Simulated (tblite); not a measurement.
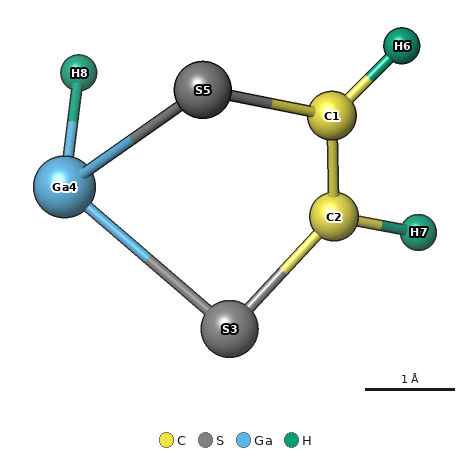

Fig. 1: The structure as given in the input (ball-and-stick view, seen at a tilt; atoms are numbered from 1 in the order of the input). Sticks mark near contacts. Bond lengths as drawn: C–C 1.28 Å, C–H 1.11 to 1.18 Å, C–S 1.73 to 1.80 Å, Ga–H 1.70 Å and Ga–S 2.45 to 2.54 Å.

**Geometry relaxation, with input and output: C2H3GaS2 (part 1 of 2)**

C2H3GaS2, computed with GFN2-xTB geometry optimisation, gas phase (tblite 0.8.0).

**Log**
```
step      E/eV     max force
  0    -366.15578    5.597
  1    -366.47850    3.069
  2    -366.62909    1.738
  3    -366.81161    1.712
  4    -366.96669    2.131
  5    -367.18277    1.528
  6    -367.24620    0.608
  7    -367.30018    0.489
  8    -367.31973    0.477
  9    -367.33673    0.390
 10    -367.34762    0.403
 11    -367.35688    0.330
 12    -367.36248    0.247
 13    -367.36772    0.243
 14    -367.37459    0.274
 15    -367.38637    0.457
 16    -367.40390    0.503
 17    -367.42000    0.412
 18    -367.43197    0.405
 19    -367.44565    0.358
 20    -367.45953    0.470
 21    -367.48151    0.562
 22    -367.51283    0.694
 23    -367.54488    0.616
 24    -367.56845    0.419
 25    -367.57909    0.742
 26    -367.60050    0.819
 27    -367.62403    0.478
 28    -367.65462    0.364
 29    -367.68213    0.483
 30    -367.70554    0.502
 31    -367.73374    0.449
 32    -367.75233    0.332
 33    -367.76370    0.302
 34    -367.77794    0.420
 35    -367.79363    0.353
 36    -367.80663    0.269
 37    -367.81217    0.264
 38    -367.81968    0.169
 39    -367.82260    0.178
 40    -367.82526    0.181
 41    -367.82778    0.179
 42    -367.83120    0.211
 43    -367.83443    0.177
 44    -367.83678    0.110
 45    -367.83829    0.094
 46    -367.83949    0.083
 47    -367.84044    0.068
 48    -367.84117    0.071
 49    -367.84170    0.063
 50    -367.84209    0.057
 51    -367.84233    0.044
 52    -367.84244    0.027
 53    -367.84249    0.022
 54    -367.84253    0.019
 55    -367.84255    0.013
 56    -367.84256    0.006
```

**Trajectory as extended XYZ (Å, eV, eV/Å), 57 frames, from step=0 to step=56**
```
8
Properties=species:S:1:pos:R:3:forces:R:3 step=0 energy=-366.15578
C    -0.8957    0.3226    0.5296   -0.3010   4.8820   0.3380
C    -0.6420   -0.8448    0.0774    0.0090  -5.5280   0.8790
S     0.1087   -1.2929   -1.4102    0.4340  -0.3290  -0.2010
Ga    1.7418    0.5289   -1.2414   -1.7600  -0.0620   1.0860
S    -0.4278    1.6724   -0.5640   -0.2370   0.1480   0.6560
H    -1.3909    0.5675    1.4947    0.5730  -0.1140  -0.9820
H    -0.9390   -1.7262    0.8061    0.7170   1.1950  -1.5960
H     2.4539    0.7819    0.2832    0.5650  -0.1910  -0.1810
8
Properties=species:S:1:pos:R:3:forces:R:3 step=1 energy=-366.47850
C    -0.9000    0.3923    0.5345    1.1540  -1.7930  -2.2080
C    -0.6418   -0.9238    0.0900   -0.4470   2.0980   1.1190
S     0.1149   -1.2976   -1.4131    0.1190  -0.3420   0.1980
Ga    1.7167    0.5280   -1.2258   -1.4230  -0.0600   0.9370
S    -0.4311    1.6745   -0.5546   -0.3350   0.1890   0.5980
H    -1.3827    0.5659    1.4807    0.1540   0.2520  -0.1270
H    -0.9287   -1.7092    0.7833    0.2820  -0.1600  -0.4070
H     2.4620    0.7792    0.2806    0.4970  -0.1840  -0.1100
8
Properties=species:S:1:pos:R:3:forces:R:3 step=2 energy=-366.62909
C    -0.8873    0.3826    0.5095    0.3840  -0.9550  -0.6790
C    -0.6470   -0.9120    0.1050    0.0070   1.2040   0.2180
S     0.1172   -1.3023   -1.4112    0.1280  -0.3010   0.2790
Ga    1.6961    0.5272   -1.2124   -1.4460  -0.0810   0.9600
S    -0.4356    1.6770   -0.5462   -0.1400   0.4410   0.2560
H    -1.3796    0.5686    1.4769    0.4350   0.1450  -0.7060
H    -0.9238   -1.7083    0.7749    0.1580  -0.2780  -0.1670
H     2.4691    0.7766    0.2789    0.4740  -0.1760  -0.1610
8
Properties=species:S:1:pos:R:3:forces:R:3 step=3 energy=-366.81161
C    -0.8689    0.3638    0.4749   -0.5030   1.2310   0.9910
C    -0.6496   -0.8863    0.1236    0.5970  -1.3540  -0.8610
S     0.1243   -1.3159   -1.4019    0.2470  -0.2550   0.1810
Ga    1.6315    0.5239   -1.1700   -1.3620  -0.0620   0.9730
S    -0.4434    1.6933   -0.5308    0.1600   0.7000  -0.1810
H    -1.3617    0.5744    1.4485    0.4480   0.0800  -0.8090
H    -0.9134   -1.7125    0.7591    0.0360  -0.1750  -0.0060
H     2.4904    0.7688    0.2721    0.3770  -0.1650  -0.2890
8
Properties=species:S:1:pos:R:3:forces:R:3 step=4 energy=-366.96669
C    -0.8556    0.3660    0.4497   -0.7570   1.2820   1.4850
C    -0.6455   -0.8852    0.1324    0.8010  -1.4370  -1.3540
S     0.1345   -1.3318   -1.3923    0.2990  -0.2630   0.0580
Ga    1.5550    0.5203   -1.1184   -1.0160  -0.0050   0.8920
S    -0.4488    1.7163   -0.5181    0.3020   0.8290  -0.4540
H    -1.3423    0.5815    1.4171    0.2810   0.1040  -0.5600
H    -0.9028   -1.7170    0.7430   -0.1380  -0.3480   0.3210
H     2.5146    0.7594    0.2618    0.2290  -0.1620  -0.3890
8
Properties=species:S:1:pos:R:3:forces:R:3 step=5 energy=-367.18277
C    -0.8372    0.3760    0.4155   -0.6070   0.4590   1.1610
C    -0.6255   -0.8899    0.1281    0.5740  -0.8670  -1.1190
S     0.1604   -1.3687   -1.3746    0.3600  -0.3370  -0.3060
Ga    1.3922    0.5144   -1.0024    0.1560   0.1190   0.5980
S    -0.4542    1.7759   -0.5017    0.1870   0.7520  -0.5720
H    -1.3045    0.5992    1.3555   -0.2550   0.1740   0.3400
H    -0.8863   -1.7354    0.7212   -0.2570  -0.1230   0.4520
H     2.5643    0.7379    0.2338   -0.1580  -0.1760  -0.5530
8
Properties=species:S:1:pos:R:3:forces:R:3 step=6 energy=-367.24620
C    -0.8406    0.3780    0.4220   -0.2310  -0.0750   0.4550
C    -0.6162   -0.8970    0.1143    0.1990  -0.2050  -0.4680
S     0.1688   -1.3786   -1.3769    0.3950  -0.2800  -0.3600
Ga    1.3742    0.5154   -0.9788    0.2410   0.1120   0.5110
S    -0.4530    1.7938   -0.5069    0.0720   0.3820  -0.3310
H    -1.3046    0.6045    1.3550   -0.3340   0.1490   0.4860
H    -0.8877   -1.7393    0.7246   -0.1640   0.0930   0.2350
H     2.5682    0.7325    0.2221   -0.1790  -0.1760  -0.5280
8
Properties=species:S:1:pos:R:3:forces:R:3 step=7 energy=-367.30018
C    -0.8464    0.3749    0.4337    0.1000  -0.2440  -0.1890
C    -0.6058   -0.9040    0.0955   -0.1810   0.2570   0.2390
S     0.1858   -1.3934   -1.3872    0.3870  -0.0830  -0.2360
Ga    1.3630    0.5188   -0.9460    0.1590   0.0530   0.3590
S    -0.4510    1.8162   -0.5174   -0.0450  -0.1490   0.0240
H    -1.3124    0.6126    1.3659   -0.2600   0.0260   0.3230
H    -0.8919   -1.7392    0.7313   -0.0270   0.3020  -0.0780
H     2.5679    0.7235    0.1997   -0.1340  -0.1620  -0.4420
8
Properties=species:S:1:pos:R:3:forces:R:3 step=8 energy=-367.31973
C    -0.8477    0.3726    0.4365    0.1090  -0.1580  -0.2290
C    -0.6027   -0.9054    0.0900   -0.1900   0.3450   0.2690
S     0.2009   -1.4027   -1.3945    0.3090   0.0700  -0.0370
Ga    1.3530    0.5207   -0.9203    0.1300  -0.0140   0.2250
S    -0.4509    1.8263   -0.5210   -0.0890  -0.3050   0.1400
H    -1.3178    0.6169    1.3719   -0.1710  -0.0610   0.1220
H    -0.8935   -1.7348    0.7319   -0.0110   0.2660  -0.1220
H     2.5679    0.7159    0.1811   -0.0880  -0.1430  -0.3680
8
Properties=species:S:1:pos:R:3:forces:R:3 step=9 energy=-367.33673
C    -0.8490    0.3707    0.4386    0.0270   0.0310  -0.1160
C    -0.6021   -0.9030    0.0872   -0.0850   0.2550   0.1270
S     0.2207   -1.4090   -1.4009    0.1900   0.2180   0.2010
Ga    1.3470    0.5219   -0.8928    0.0440  -0.0850   0.0510
S    -0.4523    1.8298   -0.5223   -0.0990  -0.3260   0.1890
H    -1.3256    0.6192    1.3782   -0.0750  -0.1390  -0.0960
H    -0.8957   -1.7262    0.7308   -0.0200   0.1560  -0.1070
H     2.5660    0.7061    0.1565    0.0180  -0.1110  -0.2480
8
Properties=species:S:1:pos:R:3:forces:R:3 step=10 energy=-367.34762
C    -0.8501    0.3714    0.4392   -0.0660   0.1430   0.0250
C    -0.6028   -0.8980    0.0870    0.0250   0.0940  -0.0190
S     0.2363   -1.4084   -1.4009    0.1000   0.2470   0.3020
Ga    1.3449    0.5210   -0.8758   -0.0180  -0.1020  -0.0740
S    -0.4548    1.8257   -0.5198   -0.0770  -0.1990   0.1490
H    -1.3319    0.6177    1.3803   -0.0460  -0.1570  -0.1770
H    -0.8976   -1.7181    0.7285   -0.0410   0.0540  -0.0600
H     2.5651    0.6981    0.1370    0.1220  -0.0800  -0.1450
8
Properties=species:S:1:pos:R:3:forces:R:3 step=11 energy=-367.35688
C    -0.8521    0.3742    0.4394   -0.1390   0.1380   0.1390
C    -0.6037   -0.8914    0.0877    0.1020  -0.0630  -0.1050
S     0.2507   -1.4023   -1.3949    0.0280   0.1670   0.2830
Ga    1.3446    0.5183   -0.8652   -0.0450  -0.0560  -0.1540
S    -0.4584    1.8174   -0.5146   -0.0300   0.0290   0.0520
H    -1.3386    0.6129    1.3792   -0.0710  -0.1310  -0.1510
H    -0.9001   -1.7099    0.7251   -0.0620  -0.0340  -0.0070
H     2.5666    0.6902    0.1186    0.2160  -0.0510  -0.0570
8
Properties=species:S:1:pos:R:3:forces:R:3 step=12 energy=-367.36248
C    -0.8548    0.3768    0.4403   -0.1350   0.0500   0.1290
C    -0.6034   -0.8871    0.0879    0.0910  -0.1110  -0.0650
S     0.2591   -1.3956   -1.3864    0.0020   0.0360   0.1770
Ga    1.3446    0.5158   -0.8633   -0.0160   0.0320  -0.1510
S    -0.4613    1.8123   -0.5101    0.0090   0.1770  -0.0140
H    -1.3441    0.6077    1.3765   -0.1270  -0.0870  -0.0570
H    -0.9024   -1.7056    0.7227   -0.0660  -0.0620   0.0140
H     2.5714    0.6850    0.1078    0.2420  -0.0360  -0.0320
8
Properties=species:S:1:pos:R:3:forces:R:3 step=13 energy=-367.36772
C    -0.8592    0.3786    0.4422   -0.0800  -0.0480   0.0320
C    -0.6020   -0.8843    0.0880    0.0260  -0.0770   0.0450
S     0.2667   -1.3893   -1.3759   -0.0060  -0.1090   0.0390
Ga    1.3449    0.5147   -0.8644    0.0260   0.1410  -0.1130
S    -0.4637    1.8110   -0.5064    0.0400   0.2270  -0.0310
H    -1.3522    0.6015    1.3740   -0.1850  -0.0390   0.0440
H    -0.9058   -1.7026    0.7208   -0.0600  -0.0710   0.0170
H     2.5802    0.6797    0.0972    0.2390  -0.0250  -0.0330
8
Properties=species:S:1:pos:R:3:forces:R:3 step=14 energy=-367.37459
C    -0.8663    0.3801    0.4452    0.0000  -0.1220  -0.1000
C    -0.5996   -0.8817    0.0889   -0.0680   0.0000   0.1770
S     0.2777   -1.3840   -1.3621   -0.0090  -0.2520  -0.1060
Ga    1.3450    0.5163   -0.8659    0.0780   0.2570  -0.0550
S    -0.4660    1.8141   -0.5019    0.0620   0.1900   0.0000
H    -1.3666    0.5929    1.3716   -0.2280   0.0120   0.1170
H    -0.9114   -1.6999    0.7184   -0.0490  -0.0750   0.0160
H     2.5965    0.6716    0.0812    0.2140  -0.0100  -0.0490
8
Properties=species:S:1:pos:R:3:forces:R:3 step=15 energy=-367.38637
C    -0.8797    0.3819    0.4498    0.0930  -0.1830  -0.2390
C    -0.5963   -0.8778    0.0926   -0.1880   0.1060   0.3050
S     0.2984   -1.3798   -1.3392   -0.0190  -0.3860  -0.2430
Ga    1.3457    0.5243   -0.8676    0.1410   0.3780   0.0260
S    -0.4691    1.8230   -0.4937    0.0820   0.0650   0.0850
H    -1.3969    0.5779    1.3690   -0.2400   0.0790   0.1280
H    -0.9228   -1.6964    0.7147   -0.0320  -0.0800   0.0180
H     2.6297    0.6563    0.0498    0.1630   0.0190  -0.0810
8
Properties=species:S:1:pos:R:3:forces:R:3 step=16 energy=-367.40390
C    -0.9019    0.3844    0.4560    0.1530  -0.2070  -0.2960
C    -0.5931   -0.8713    0.1020   -0.2880   0.1610   0.3370
S     0.3332   -1.3794   -1.3047   -0.0520  -0.4150  -0.2790
Ga    1.3488    0.5442   -0.8686    0.2080   0.4260   0.1190
S    -0.4726    1.8386   -0.4781    0.0960  -0.1260   0.2110
H    -1.4511    0.5541    1.3648   -0.1800   0.1600   0.0180
H    -0.9425   -1.6922    0.7093   -0.0070  -0.0750   0.0220
H     2.6882    0.6309   -0.0052    0.0700   0.0750  -0.1330
8
Properties=species:S:1:pos:R:3:forces:R:3 step=17 energy=-367.42000
C    -0.9249    0.3861    0.4614    0.1190  -0.1720  -0.2100
C    -0.5934   -0.8646    0.1148   -0.2680   0.0800   0.1950
S     0.3685   -1.3840   -1.2712   -0.1000  -0.2450  -0.1440
Ga    1.3568    0.5715   -0.8692    0.2160   0.3020   0.1700
S    -0.4744    1.8524   -0.4582    0.0990  -0.2630   0.3010
H    -1.5106    0.5313    1.3587   -0.0550   0.2280  -0.1690
H    -0.9638   -1.6891    0.7046    0.0100  -0.0700   0.0330
H     2.7508    0.6059   -0.0655   -0.0220   0.1400  -0.1760
8
Properties=species:S:1:pos:R:3:forces:R:3 step=18 energy=-367.43197
C    -0.9367    0.3853    0.4630    0.0320  -0.0910  -0.0780
C    -0.5976   -0.8621    0.1240   -0.1470  -0.0790  -0.0110
S     0.3847   -1.3902   -1.2546   -0.1150  -0.0150   0.0190
Ga    1.3664    0.5918   -0.8690    0.1500   0.1000   0.1600
S    -0.4732    1.8558   -0.4424    0.1030  -0.2570   0.2960
H    -1.5441    0.5226    1.3517    0.0230   0.2470  -0.2600
H    -0.9756   -1.6893    0.7031   -0.0030  -0.0800   0.0580
H     2.7851    0.5954   -0.1003   -0.0430   0.1760  -0.1840
8
Properties=species:S:1:pos:R:3:forces:R:3 step=19 energy=-367.44565
C    -0.9448    0.3821    0.4618   -0.0840  -0.0090   0.0860
C    -0.6051   -0.8632    0.1316    0.0120  -0.2640  -0.2240
S     0.3935   -1.3973   -1.2425   -0.0970   0.2350   0.1710
Ga    1.3772    0.6116   -0.8643    0.0580  -0.1530   0.1050
S    -0.4689    1.8533   -0.4227    0.1120  -0.1360   0.2160
H    -1.5695    0.5231    1.3396    0.0560   0.2250  -0.2730
H    -0.9847   -1.6924    0.7036   -0.0380  -0.0990   0.0860
H     2.8112    0.5923   -0.1315   -0.0190   0.2000  -0.1680
8
Properties=species:S:1:pos:R:3:forces:R:3 step=20 energy=-367.45953
C    -0.9543    0.3769    0.4600   -0.1650   0.0030   0.2010
C    -0.6131   -0.8674    0.1367    0.0880  -0.3460  -0.3050
S     0.4035   -1.4014   -1.2269   -0.0590   0.3910   0.2430
Ga    1.3879    0.6298   -0.8544   -0.0020  -0.3530   0.0450
S    -0.4625    1.8490   -0.3973    0.1300   0.0230   0.1100
H    -1.5971    0.5278    1.3226    0.0590   0.1680  -0.2370
H    -0.9953   -1.6970    0.7052   -0.0670  -0.1080   0.0860
H     2.8399    0.5916   -0.1705    0.0160   0.2220  -0.1440
8
Properties=species:S:1:pos:R:3:forces:R:3 step=21 energy=-367.48151
C    -0.9763    0.3663    0.4595   -0.2260   0.0150   0.2820
C    -0.6261   -0.8762    0.1441    0.0950  -0.3490  -0.2770
S     0.4282   -1.4013   -1.1904   -0.0040   0.4920   0.2710
Ga    1.4066    0.6575   -0.8348   -0.0250  -0.5540  -0.0020
S    -0.4504    1.8446   -0.3489    0.1640   0.1930  -0.0130
H    -1.6541    0.5341    1.2903    0.0650   0.0580  -0.1780
H    -1.0183   -1.7044    0.7075   -0.0920  -0.1180   0.0460
H     2.8995    0.5889   -0.2519    0.0230   0.2620  -0.1290
8
Properties=species:S:1:pos:R:3:forces:R:3 step=22 energy=-367.51283
C    -1.0161    0.3478    0.4622   -0.2340   0.1160   0.2820
C    -0.6475   -0.8913    0.1549    0.0290  -0.2170  -0.1420
S     0.4725   -1.3905   -1.1255    0.0430   0.4680   0.2680
Ga    1.4403    0.6916   -0.8041    0.0040  -0.6940   0.0060
S    -0.4288    1.8391   -0.2706    0.2140   0.2730  -0.0990
H    -1.7498    0.5415    1.2383    0.1100  -0.1110  -0.1340
H    -1.0585   -1.7158    0.7107   -0.1080  -0.1530  -0.0480
H     2.9969    0.5871   -0.3905   -0.0580   0.3180  -0.1340
8
Properties=species:S:1:pos:R:3:forces:R:3 step=23 energy=-367.54488
C    -1.0522    0.3276    0.4658   -0.1050   0.2430   0.1540
C    -0.6733   -0.9104    0.1613   -0.0670   0.0560   0.0610
S     0.5072   -1.3666   -1.0664    0.1090   0.1960   0.1830
Ga    1.4798    0.7027   -0.7708   -0.0510  -0.6130   0.0370
S    -0.4004    1.8267   -0.1951    0.2820   0.2750  -0.1610
H    -1.8268    0.5570    1.1849    0.0490  -0.2790   0.0000
H    -1.0953   -1.7305    0.7149   -0.1240  -0.2100  -0.1590
H     3.0700    0.6030   -0.5190   -0.0910   0.3310  -0.1170
8
Properties=species:S:1:pos:R:3:forces:R:3 step=24 energy=-367.56845
C    -1.0750    0.3196    0.4682    0.0730   0.3030   0.0030
C    -0.6894   -0.9179    0.1651   -0.1120   0.1620   0.1730
S     0.5384   -1.3463   -1.0242    0.0200  -0.1450   0.1510
Ga    1.4934    0.6932   -0.7365    0.1690  -0.3690   0.0380
S    -0.3792    1.8241   -0.1496    0.2430   0.1960  -0.1260
H    -1.8726    0.5617    1.1499   -0.0530  -0.3070   0.1100
H    -1.1201   -1.7406    0.7120   -0.1040  -0.1730  -0.2540
H     3.1134    0.6156   -0.6094   -0.2360   0.3330  -0.0960
8
Properties=species:S:1:pos:R:3:forces:R:3 step=25 energy=-367.57909
C    -1.0751    0.3217    0.4719    0.3670   0.0150  -0.2620
C    -0.7029   -0.9223    0.1623   -0.2130   0.4310   0.3730
S     0.5332   -1.3223   -1.0163    0.0450  -0.7350  -0.0930
Ga    1.5157    0.6500   -0.7283   -0.1860   0.1610   0.1200
S    -0.3572    1.8133   -0.1430    0.3470   0.1640  -0.1420
H    -1.8635    0.5674    1.1429   -0.3840  -0.2070   0.3830
H    -1.1259   -1.7514    0.7084   -0.1120  -0.1040  -0.2980
H     3.0847    0.6530   -0.6225    0.1360   0.2760  -0.0810
8
Properties=species:S:1:pos:R:3:forces:R:3 step=26 energy=-367.60050
C    -1.1013    0.3241    0.4768    0.2560   0.1350  -0.1420
C    -0.7153   -0.9183    0.1760   -0.0830   0.3120   0.2380
S     0.5771   -1.3194   -0.9629   -0.2370  -0.7750   0.1210
Ga    1.5305    0.6568   -0.7041    0.2120   0.2620   0.1240
S    -0.3389    1.8238   -0.1031    0.1670  -0.0730  -0.0020
H    -1.9354    0.5492    1.1195    0.0020  -0.1730   0.0820
H    -1.1582   -1.7584    0.6968   -0.0470   0.0240  -0.3650
H     3.1505    0.6515   -0.7235   -0.2710   0.2880  -0.0560
8
Properties=species:S:1:pos:R:3:forces:R:3 step=27 energy=-367.62403
C    -1.0841    0.3337    0.4727    0.1060   0.1310  -0.0270
C    -0.7077   -0.9102    0.1775    0.0090   0.0660   0.0910
S     0.5600   -1.3442   -0.9802   -0.1390  -0.4300   0.1550
Ga    1.5101    0.6552   -0.7087    0.2260   0.0310   0.0460
S    -0.3412    1.8358   -0.1292    0.1080  -0.1030   0.0330
H    -1.9083    0.5429    1.1352    0.0190  -0.0920   0.0490
H    -1.1468   -1.7590    0.6885   -0.0920   0.1160  -0.2810
H     3.1271    0.6553   -0.6804   -0.2350   0.2820  -0.0660
8
Properties=species:S:1:pos:R:3:forces:R:3 step=28 energy=-367.65462
C    -1.0789    0.3440    0.4727   -0.0600   0.0370   0.1070
C    -0.7185   -0.9064    0.1871    0.1760  -0.0470  -0.0930
S     0.5535   -1.3673   -0.9623   -0.0460  -0.2130   0.1840
Ga    1.5213    0.6384   -0.6963    0.0680  -0.0690  -0.0030
S    -0.3119    1.8423   -0.1238    0.0070  -0.2340   0.1040
H    -1.9168    0.5355    1.1313    0.1540   0.0280  -0.0510
H    -1.1598   -1.7719    0.6685   -0.1690   0.2600  -0.1900
H     3.1202    0.6948   -0.7017   -0.1310   0.2380  -0.0580
8
Properties=species:S:1:pos:R:3:forces:R:3 step=29 energy=-367.68213
C    -1.0808    0.3499    0.4739   -0.1030  -0.0490   0.1360
C    -0.7390   -0.9076    0.1964    0.3230  -0.1130  -0.2140
S     0.5562   -1.3892   -0.9224    0.0400  -0.1470   0.1820
Ga    1.5433    0.6077   -0.6577    0.0270  -0.0580  -0.0830
S    -0.2625    1.8388   -0.0912   -0.1330  -0.3130   0.1680
H    -1.9393    0.5378    1.1071    0.1810   0.1180  -0.0430
H    -1.1892   -1.7888    0.6409   -0.2560   0.3930  -0.1150
H     3.1203    0.7608   -0.7715   -0.0790   0.1700  -0.0290
8
Properties=species:S:1:pos:R:3:forces:R:3 step=30 energy=-367.70554
C    -1.0888    0.3503    0.4790   -0.0870  -0.1290   0.1090
C    -0.7563   -0.9109    0.2014    0.3600  -0.0720  -0.2260
S     0.5662   -1.4074   -0.8787    0.1030  -0.0980   0.1900
Ga    1.5775    0.5825   -0.6220   -0.0730  -0.0660  -0.1260
S    -0.2180    1.8219   -0.0494   -0.2080  -0.2730   0.1920
H    -1.9693    0.5440    1.0827    0.2570   0.1280  -0.0640
H    -1.2259   -1.7947    0.6160   -0.3030   0.3930  -0.0730
H     3.1238    0.8236   -0.8537   -0.0500   0.1150  -0.0020
```

Cost: the GFN2-xTB geometry optimisation behind this (8 atoms in its input) needed 0.29 s of wall time on one thread of Arm Neoverse V1, with a peak memory of 0.18 GiB. The host was shared, so the time is rough.
